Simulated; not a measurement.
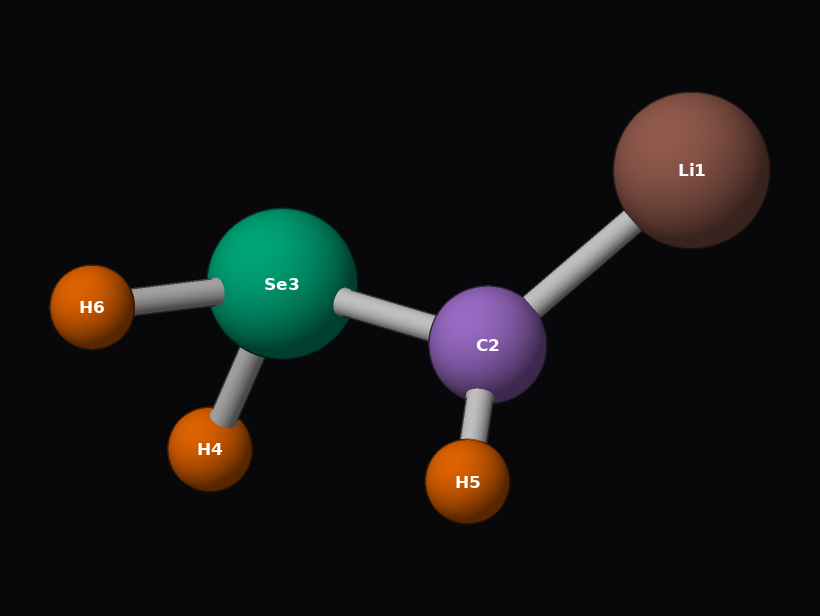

The questions are on Mulliken charges. The computed structure is the end point of a PBE0-D4/def2-TZVP optimisation. No frequency run is at hand to confirm it as a minimum. Properties computed with RKS PBE0-D4/def2-TZVP.

> Which atom carries the highest charge (most positive or least negative)?

Li1 (0.72 e).

> And the lowest?

C2 (−1.01 e).

Give the Mulliken charges atom by atom.

| atom | value (e) |
| --- | --- |
| Li1 | 0.72 |
| C2 | −1.01 |
| Se3 | 0.09 |
| H4 | 0.04 |
| H5 | 0.11 |
| H6 | 0.04 |

Mulliken values depend strongly on the basis set and can even reverse the polarity of a bond.

Time and hardware: the PBE0-D4/def2-TZVP run behind this (6 atoms in its input) took 17 s on 2 threads of Arm Neoverse V2. The host was shared with other jobs. The program was a development build.
